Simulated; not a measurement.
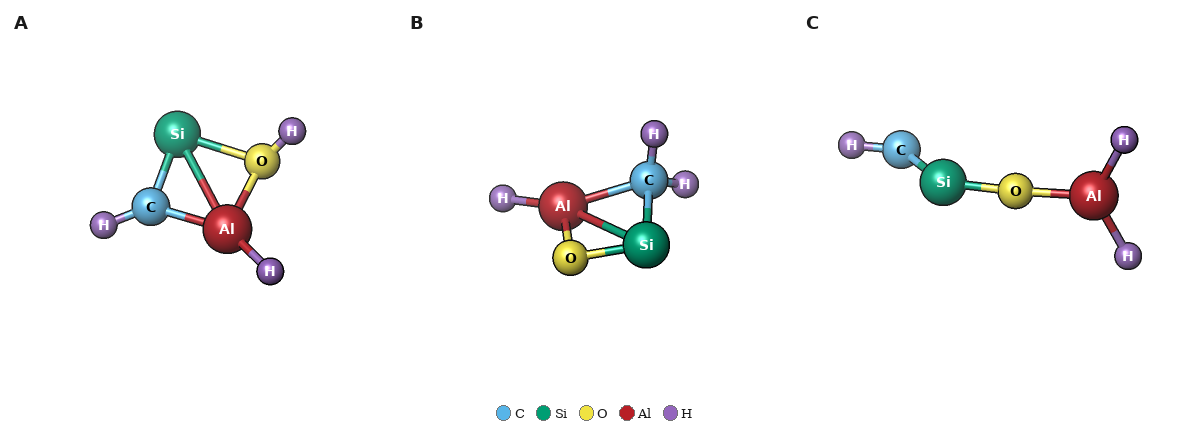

3 stationary structures of one formula. Geometries: PBE0-D4/def2-TZVP. Electronic energies: RHF-CCSD(T) (frozen core)/def2-TZVPP, without zero-point energy. No frequency run is at hand to confirm each as a minimum. Each is one conformer, not always the lowest.

**Which is lowest in energy, and by how much?**

B is lowest; A lies 1.159 eV above it (C1), C lies 2.803 eV above it.

Cost: 3 timed runs behind this (CCSD(T)/def2-TZVPP; inputs of 7 atoms) took 34 to 39 s of wall time each, on 2 threads of Arm Neoverse V2. The hosts were shared, so the times are rough. The program was a development build.
